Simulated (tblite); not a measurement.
C₅H₉NOSi: geometry relaxation

System: C₅H₉NOSi.
Method: GFN2-xTB geometry optimisation, gas phase (tblite 0.8.0).

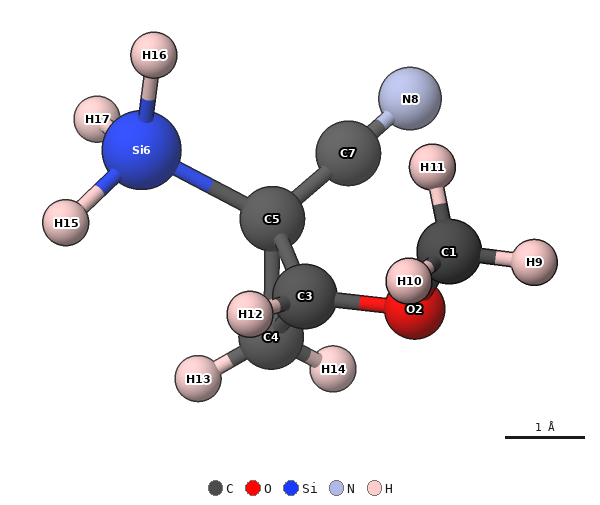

Fig. 1: The structure as given in the input (ball-and-stick view, seen at a tilt; atoms are numbered from 1 in the order of the input). Bond lengths as drawn: C–C 1.42 to 1.52 Å, C–H 1.07 to 1.10 Å, C–N 1.17 Å, C–O 1.43 to 1.44 Å, C–Si 1.88 Å and H–Si 1.48 to 1.49 Å.

The input
```
{"job": {"kind": "relax", "xc": "GFN2-xTB", "basis": "xTB"}, "charge": 0, "multiplicity": 1}
C      2.458200    -0.657400     0.682300
O      1.715300     0.563200     0.535800
C      0.565300     0.422800    -0.294100
C     -0.387000     1.606800    -0.231300
C     -0.788900     0.271300     0.383500
Si    -2.090000    -0.752900    -0.513800
C     -0.885800     0.143800     1.794100
N     -0.977200     0.027900     2.952500
H      3.297000    -0.480800     1.357900
H      2.831300    -0.975300    -0.284900
H      1.810900    -1.437700     1.108200
H      0.710000     0.010800    -1.289800
H     -0.838800     1.942400    -1.139800
H     -0.114700     2.413900     0.441000
H     -1.942500    -0.568100    -1.978000
H     -1.914000    -2.195800    -0.205200
H     -3.455900    -0.322800    -0.135000
```

The first line tells a small driver script what to run in tblite; the rest is the geometry in Å.

Run on 1 CPU thread, shared host.

Launched with:
```bash
OMP_NUM_THREADS=1 python <driver script> task.json out
```

Output
```
step      E/eV     max force
  0    -651.35346    2.626
  1    -651.28552    8.120
  2    -651.47619    0.708
  3    -651.49623    0.433
  4    -651.51481    0.310
  5    -651.52671    0.288
  6    -651.53261    0.174
  7    -651.53604    0.103
  8    -651.53768    0.098
  9    -651.53914    0.079
 10    -651.54032    0.073
 11    -651.54115    0.048
 12    -651.54170    0.058
 13    -651.54220    0.055
 14    -651.54272    0.048
 15    -651.54314    0.044
 16    -651.54346    0.044
 17    -651.54378    0.054
 18    -651.54418    0.047
 19    -651.54466    0.056
 20    -651.54519    0.056
 21    -651.54580    0.059
 22    -651.54659    0.092
 23    -651.54767    0.114
 24    -651.54900    0.103
 25    -651.55040    0.094
 26    -651.55168    0.090
 27    -651.55285    0.092
 28    -651.55393    0.089
 29    -651.55476    0.085
 30    -651.55532    0.069
 31    -651.55579    0.057
 32    -651.55630    0.071
 33    -651.55693    0.073
 34    -651.55764    0.075
 35    -651.55830    0.063
 36    -651.55886    0.059
 37    -651.55930    0.059
 38    -651.55969    0.049
 39    -651.56009    0.052
 40    -651.56053    0.045
 41    -651.56098    0.054
 42    -651.56136    0.053
 43    -651.56158    0.050
 44    -651.56175    0.028
 45    -651.56187    0.025
 46    -651.56202    0.026
 47    -651.56210    0.025
 48    -651.56222    0.021
 49    -651.56231    0.020
 50    -651.56239    0.021
 51    -651.56243    0.016
 52    -651.56246    0.013
 53    -651.56249    0.013
 54    -651.56252    0.014
 55    -651.56255    0.013
 56    -651.56257    0.012
 57    -651.56259    0.011
 58    -651.56262    0.016
 59    -651.56265    0.019
 60    -651.56269    0.017
 61    -651.56272    0.016
 62    -651.56275    0.015
 63    -651.56278    0.017
 64    -651.56282    0.022
 65    -651.56286    0.017
 66    -651.56288    0.010
 67    -651.56290    0.010
 68    -651.56292    0.010
 69    -651.56295    0.013
 70    -651.56297    0.013
 71    -651.56299    0.011
 72    -651.56300    0.007
```

Trajectory as extended XYZ (Å, eV, eV/Å), 6 of the 73 frames kept, from step=0 to step=72
```
17
Properties=species:S:1:pos:R:3:forces:R:3 step=0 energy=-651.35346
C     2.4582   -0.6574    0.6823   -0.6720   0.4240   0.1830
O     1.7153    0.5632    0.5358   -0.3250  -0.8340  -0.7870
C     0.5653    0.4228   -0.2941    0.3460   1.4350   1.0190
C    -0.3870    1.6068   -0.2313    0.7930  -0.6470   0.6420
C    -0.7889    0.2713    0.3835   -0.1380   0.0200  -0.1900
Si   -2.0900   -0.7529   -0.5138   -0.7210  -0.6010  -0.4080
C    -0.8858    0.1438    1.7941    0.1560   0.0120   2.2410
N    -0.9772    0.0279    2.9525    0.1450   0.1970  -2.6150
H     3.2970   -0.4808    1.3579   -0.2230   0.2120  -0.0920
H     2.8313   -0.9753   -0.2849    0.1180  -0.1550  -0.2530
H     1.8109   -1.4377    1.1082    0.1340   0.0670  -0.0520
H     0.7100    0.0108   -1.2898    0.1900  -0.3110   0.2830
H    -0.8388    1.9424   -1.1398   -0.2720  -0.0340  -0.2660
H    -0.1147    2.4139    0.4410   -0.0280  -0.2030  -0.0070
H    -1.9425   -0.5681   -1.9780    0.0850   0.0360   0.3330
H    -1.9140   -2.1958   -0.2052    0.0320   0.4200  -0.0190
H    -3.4559   -0.3228   -0.1350    0.3800  -0.0370  -0.0140
17
Properties=species:S:1:pos:R:3:forces:R:3 step=14 energy=-651.54272
C     2.4200   -0.6536    0.6668   -0.0200   0.0060  -0.0010
O     1.7153    0.5569    0.5132    0.0020   0.0040   0.0020
C     0.5826    0.4659   -0.2747    0.0050  -0.0120   0.0160
C    -0.3714    1.5996   -0.2184   -0.0360   0.0090   0.0130
C    -0.7959    0.2606    0.3587    0.0290  -0.0070   0.0180
Si   -2.1111   -0.7759   -0.5339    0.0360   0.0140   0.0200
C    -0.8601    0.1607    1.7680    0.0130  -0.0010  -0.0220
N    -0.9572    0.0314    2.9031    0.0230   0.0040  -0.0210
H     3.2480   -0.4327    1.3367   -0.0040  -0.0270  -0.0010
H     2.8104   -1.0066   -0.2956   -0.0170   0.0010  -0.0100
H     1.7906   -1.4358    1.1039   -0.0180   0.0180   0.0370
H     0.7477   -0.0387   -1.2274   -0.0170   0.0230  -0.0160
H    -0.8425    1.9360   -1.1291   -0.0120  -0.0070  -0.0200
H    -0.1444    2.3876    0.4841    0.0180   0.0050   0.0150
H    -1.9103   -0.5525   -1.9648    0.0150   0.0020  -0.0450
H    -1.8987   -2.1782   -0.1900    0.0090  -0.0470   0.0070
H    -3.4299   -0.3126   -0.1172   -0.0260   0.0150   0.0080
17
Properties=species:S:1:pos:R:3:forces:R:3 step=29 energy=-651.55476
C     2.3387   -0.6621    0.6886    0.0110   0.0030   0.0010
O     1.7332    0.5924    0.4766    0.0370   0.0330  -0.0030
C     0.5957    0.5173   -0.3018    0.0060   0.0000   0.0020
C    -0.3955    1.6153   -0.2015    0.0260   0.0060  -0.0050
C    -0.7575    0.2453    0.3505   -0.0550   0.0630  -0.0170
Si   -2.0570   -0.8037   -0.5458   -0.0360  -0.0070  -0.0240
C    -0.7768    0.1385    1.7605    0.0290  -0.0120  -0.0260
N    -0.8160    0.0261    2.9006   -0.0130  -0.0280   0.0120
H     3.2177   -0.4769    1.3006    0.0050  -0.0150   0.0140
H     2.6391   -1.1117   -0.2651    0.0210  -0.0320  -0.0090
H     1.6616   -1.3484    1.2090    0.0080   0.0140   0.0320
H     0.7636    0.0538   -1.2743   -0.0390  -0.0320  -0.0370
H    -0.8906    1.9488   -1.1012   -0.0050   0.0060   0.0080
H    -0.1803    2.3982    0.5108   -0.0190  -0.0090   0.0190
H    -1.8420   -0.5933   -1.9806    0.0050   0.0010   0.0270
H    -1.8678   -2.2129   -0.2031    0.0190   0.0330   0.0190
H    -3.3731   -0.3146   -0.1405    0.0000  -0.0230  -0.0140
17
Properties=species:S:1:pos:R:3:forces:R:3 step=43 energy=-651.56158
C     2.3081   -0.6656    0.7012   -0.0020  -0.0180   0.0030
O     1.7522    0.6005    0.4184   -0.0200  -0.0450  -0.0110
C     0.5930    0.5361   -0.3286   -0.0260   0.0140  -0.0170
C    -0.3943    1.6356   -0.1943   -0.0040   0.0110   0.0010
C    -0.7546    0.2633    0.3435    0.0190  -0.0070  -0.0100
Si   -2.0416   -0.8052   -0.5508    0.0020   0.0030   0.0030
C    -0.7462    0.1176    1.7498    0.0160   0.0060   0.0070
N    -0.7619   -0.0372    2.8858   -0.0170  -0.0090  -0.0170
H     3.2073   -0.4786    1.2831    0.0060  -0.0040   0.0030
H     2.5702   -1.1993   -0.2216   -0.0180   0.0350   0.0130
H     1.6149   -1.2822    1.2853    0.0180   0.0310  -0.0020
H     0.7241    0.0842   -1.3139    0.0160  -0.0170   0.0170
H    -0.9014    1.9855   -1.0807   -0.0160   0.0030  -0.0020
H    -0.1760    2.4060    0.5301    0.0250   0.0050   0.0120
H    -1.8080   -0.6051   -1.9836   -0.0090  -0.0140   0.0160
H    -1.8164   -2.1982   -0.1669   -0.0060   0.0110  -0.0150
H    -3.3763   -0.3454   -0.1734    0.0170  -0.0040  -0.0020
17
Properties=species:S:1:pos:R:3:forces:R:3 step=58 energy=-651.56262
C     2.3039   -0.6617    0.7050   -0.0040   0.0030   0.0000
O     1.7525    0.6030    0.4100   -0.0130  -0.0010  -0.0040
C     0.5922    0.5369   -0.3360   -0.0040   0.0020  -0.0040
C    -0.3917    1.6391   -0.1941    0.0150   0.0010  -0.0060
C    -0.7523    0.2659    0.3410    0.0110  -0.0060  -0.0020
Si   -2.0397   -0.8048   -0.5507    0.0040   0.0030   0.0020
C    -0.7436    0.1111    1.7459   -0.0010   0.0020   0.0010
N    -0.7686   -0.0566    2.8800   -0.0040  -0.0020   0.0000
H     3.2109   -0.4738    1.2747    0.0020   0.0000  -0.0060
H     2.5498   -1.2065   -0.2146    0.0010  -0.0010   0.0040
H     1.6126   -1.2631    1.3053    0.0060  -0.0010   0.0080
H     0.7244    0.0785   -1.3180   -0.0030   0.0070   0.0050
H    -0.9074    1.9971   -1.0726    0.0060  -0.0070   0.0020
H    -0.1552    2.4040    0.5314   -0.0110  -0.0030   0.0020
H    -1.8099   -0.6142   -1.9844   -0.0040   0.0040  -0.0010
H    -1.8119   -2.1970   -0.1687   -0.0030  -0.0020  -0.0010
H    -3.3731   -0.3461   -0.1708    0.0020   0.0010   0.0010
17
Properties=species:S:1:pos:R:3:forces:R:3 step=72 energy=-651.56300
C     2.3069   -0.6587    0.7096   -0.0010   0.0000   0.0030
O     1.7561    0.6045    0.4070    0.0030   0.0000   0.0010
C     0.5958    0.5374   -0.3383    0.0010  -0.0050   0.0010
C    -0.3902    1.6371   -0.1947   -0.0020   0.0000   0.0020
C    -0.7475    0.2612    0.3366   -0.0040   0.0030   0.0030
Si   -2.0407   -0.8044   -0.5524   -0.0010   0.0020  -0.0030
C    -0.7457    0.1035    1.7412    0.0020   0.0030   0.0030
N    -0.7819   -0.0680    2.8744    0.0040   0.0000   0.0010
H     3.2265   -0.4670    1.2573    0.0030   0.0020  -0.0060
H     2.5312   -1.2196   -0.2058    0.0000   0.0040   0.0020
H     1.6262   -1.2471    1.3342   -0.0030  -0.0020   0.0020
H     0.7283    0.0835   -1.3220    0.0020  -0.0050  -0.0030
H    -0.9049    1.9951   -1.0737   -0.0010  -0.0040  -0.0020
H    -0.1601    2.4010    0.5336    0.0020   0.0000   0.0030
H    -1.8207   -0.6091   -1.9866    0.0010   0.0020  -0.0050
H    -1.8179   -2.1989   -0.1754   -0.0010   0.0020  -0.0020
H    -3.3684   -0.3386   -0.1617   -0.0040  -0.0030  -0.0010
```

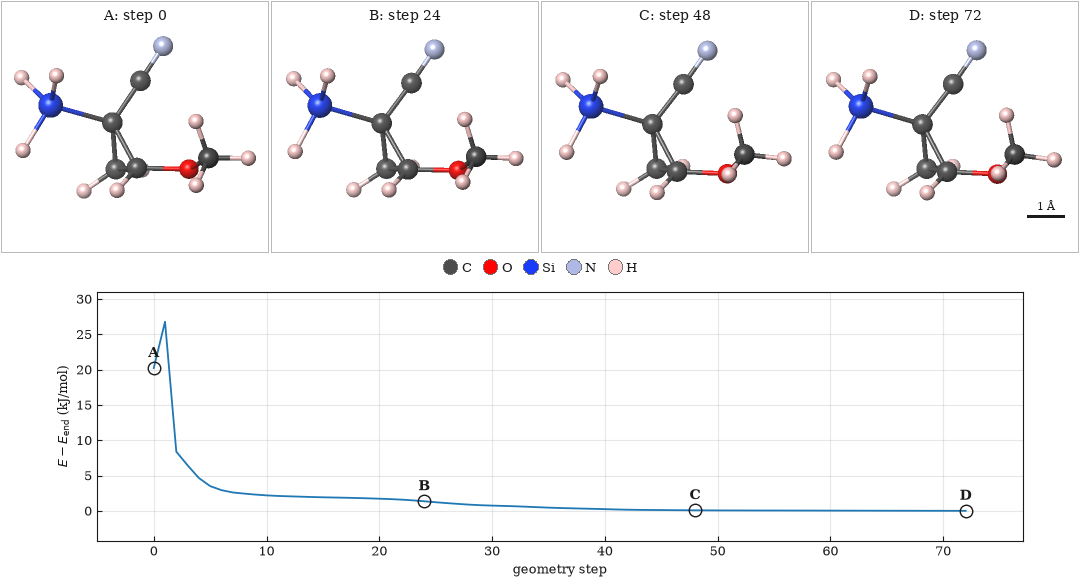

Fig. 2: Frames of the relaxation (ball-and-stick view, seen at a tilt) above the curves, on which the letters mark them (steps are counted from 0).

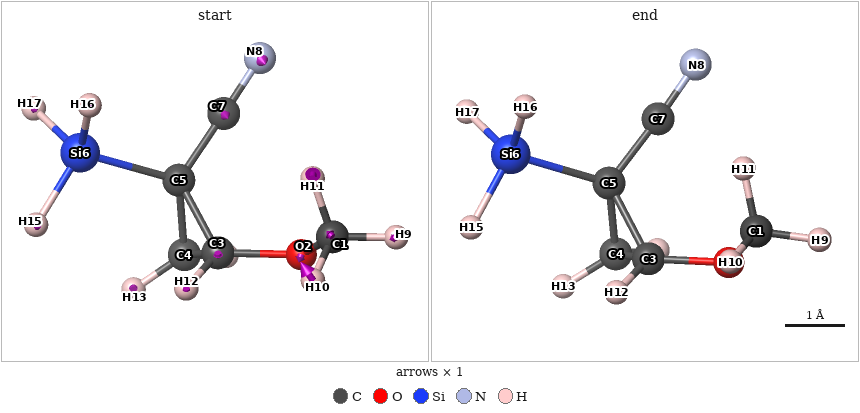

Fig. 3: Before (left) and after (right) the relaxation, at one scale (ball-and-stick view, seen at a tilt). The pink arrows give the displacements, at true length. H10 moves most after the best rigid fit: 0.40 Å. Largest moves by element: H 0.40 Å, N 0.23 Å, C 0.16 Å, O 0.14 Å, Si 0.08 Å. Distances before and after: O2–C3 1.425 → 1.381 Å, C3–C4 1.521 → 1.484 Å, C1–O2 1.436 → 1.411 Å, Si6–H16 1.486 → 1.462 Å. Among the angles that change: O2–C3–C4 113.9° → 118.0°, C4–C3–H12 114.6° → 118.4°, C5–C3–H12 119.2° → 115.4°. Over 72 geometry steps the energy falls by 20.2 kJ/mol. The largest force component goes from 2.6 to 0.006 eV/Å. (Atoms are counted from 1 in the order of the input.)

Results in brief

- outcome: converged
- total energy: −651.5630 eV
- peak memory: 0.18 GiB

The GFN2-xTB geometry optimisation behind this (17 atoms in its input) took 0.48 s of wall time on one thread of Arm Neoverse V1. The machine was shared with other jobs, which can slow a run.
